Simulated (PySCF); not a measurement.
**In: atomic calculation**

In, configuration 1s2 2s2 2p6 3s2 3p6 3d10 4s2 4p6 4d10 5s1 5p2, multiplicity 4. Computed at this level: unrestricted revPBE, aug-cc-pVTZ-PP with ECP28, scalar-relativistic core potential (PySCF).

**Input file**
```python
from pyscf import gto, scf, dft, mp, cc
mol = gto.M(atom="In 0 0 0", charge=0, spin=3, symmetry="D2h",
            basis="aug-cc-pVTZ-PP",
            ecp="aug-cc-pVTZ-PP")
mf = dft.UKS(mol, xc="PBE_R,PBE")
mf.irrep_nelec = {'Ag': (4, 3), 'B1g': (1, 1), 'B2g': (1, 1), 'B3g': (1, 1), 'B1u': (2, 1), 'B2u': (2, 1), 'B3u': (1, 1)}
mf.kernel()
```

The script is an equivalent of what the driver set up; the driver started from orbitals of its own, so the log can be shorter than this script's would be, and it computed the properties (radii, ⟨L²⟩, response) afterwards. It held the occupations shell by shell, which the script's counts by irreducible representation don't always enforce.

**The program's output (extracts)**
```
damping factor = 0
level_shift factor = 0
DIIS = <class 'pyscf.scf.diis.CDIIS'>
diis_start_cycle = 1
diis_space = 10
diis_damp = 0
SCF conv_tol = 1e-09
SCF conv_tol_grad = None
number electrons alpha = 12  beta = 9
XC functionals = PBE_R,PBE
    Y. Zhang and W. Yang.,  Phys. Rev. Lett. 80, 890 (1998)
    J. P. Perdew, K. Burke, and M. Ernzerhof.,  Phys. Rev. Lett. 77, 3865 (1996)
    J. P. Perdew, K. Burke, and M. Ernzerhof.,  Phys. Rev. Lett. 78, 1396 (1997)
cycle= 1 E= -189.999818613583  delta_E= -0.00761  |g|= 0.0581  |ddm|= 0.514
cycle= 2 E= -189.999971831592  delta_E= -0.000153  |g|= 0.0518  |ddm|= 0.187
cycle= 3 E= -190.000968331762  delta_E= -0.000997  |g|= 0.00161  |ddm|= 0.0889
cycle= 4 E= -190.000970196063  delta_E= -1.86e-06  |g|= 8.86e-05  |ddm|= 0.00777
cycle= 5 E= -190.000970205927  delta_E= -9.86e-09  |g|= 2.99e-06  |ddm|= 0.000896
cycle= 6 E= -190.000970205938  delta_E= -1.05e-11  |g|= 1.55e-07  |ddm|= 1.73e-05
converged SCF energy = -190.000970205938  <S^2> = 3.7519179  2S+1 = 4.0009589
```

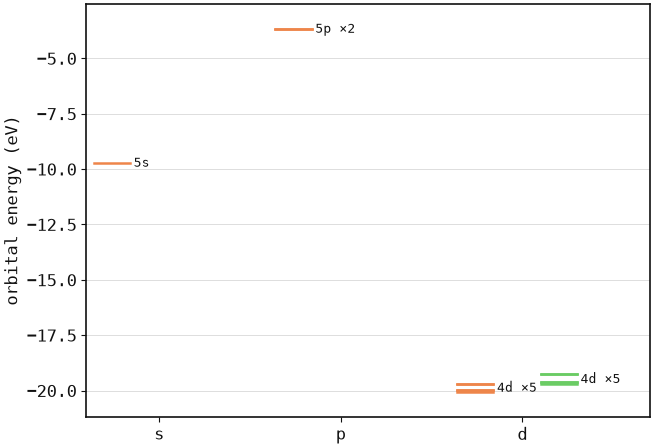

Figure 1. Orbital energies of the mean field, from the top down to −20.1 eV, by angular momentum, α spin at the left of each column and β at the right; ×n counts the orbitals under one label. Empty levels that the record names by l alone aren't drawn. The highest filled orbital is 5p α at −3.69 eV, the lowest empty one s β at −7.79 eV.

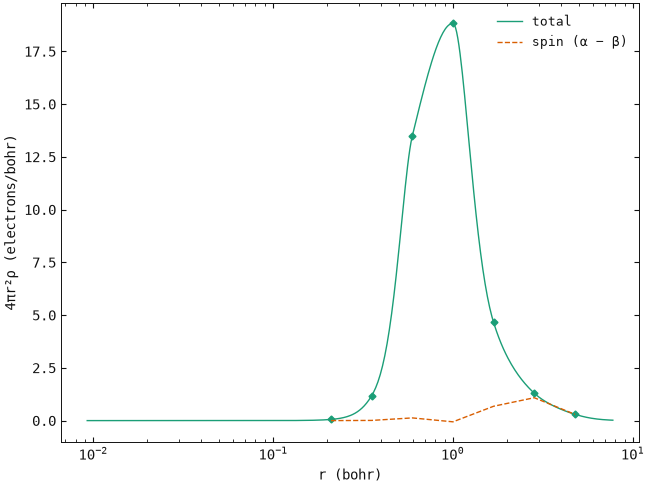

Figure 2. Spherically averaged radial density 4πr²ρ of the mean field (valence electrons alone, under a core potential) and its spin part; markers are the stored points, which are sparse, and the line is a monotone interpolation between them. The largest stored value is 18.8 electrons/bohr at r = 1.0 bohr. Root-mean-square radii of the shells: 4s 0.908, 4p 0.992, 4d 1.29, 5s 2.73, 5p 3.71 bohr.

**Results in brief**

| quantity | value |
| --- | --- |
| outcome | converged |
| total energy (valence electrons, under a core potential) | −190.000970 hartree |
| ⟨S²⟩ | 3.752 |
| ⟨L²⟩ | 2.00 |
| SCF iterations | 6 |
| hardware | 1 CPU thread, shared host |
| CPU time | 1.2 s (integrals apart) |

**Notes**

This is not the ground configuration of the species.
